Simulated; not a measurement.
# Structure: 1T-SbTeI bilayer, like faces together

1T-SbTeI bilayer, like faces together; a = 4.235 Å in the plane. Cell and atoms were relaxed with PBE with D4 dispersion.

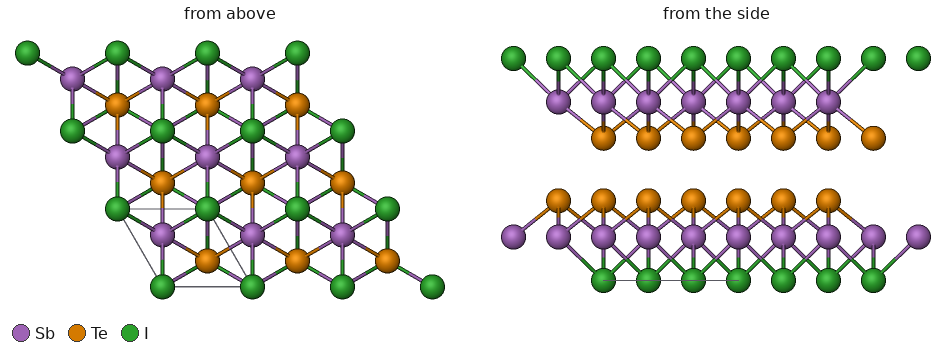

Two layers lie on one another. The gap between them, from the highest nuclei of one to the lowest of the next, measures 2.94 Å, and no bonds cross it. The closest atoms on its two sides are 3.83 Å apart. Each Sb has three Te and three I neighbours, 2.98–3.19 Å away, at the corners of a distorted octahedron. Each Te has three Sb neighbours, 2.98 Å away. Around each I lie three Sb, 3.19 Å away. Seen from above, the upper and lower neighbours of Sb show at different places, turned by about 60°, which tells the octahedron from a prism.

Cost of the run (cell relaxation, PBE-D4, SbTeI, 6 atoms, k-mesh 12×12×1, cutoff 420 eV): 4 min of wall time on 4 threads of Arm Neoverse V1, shared host.
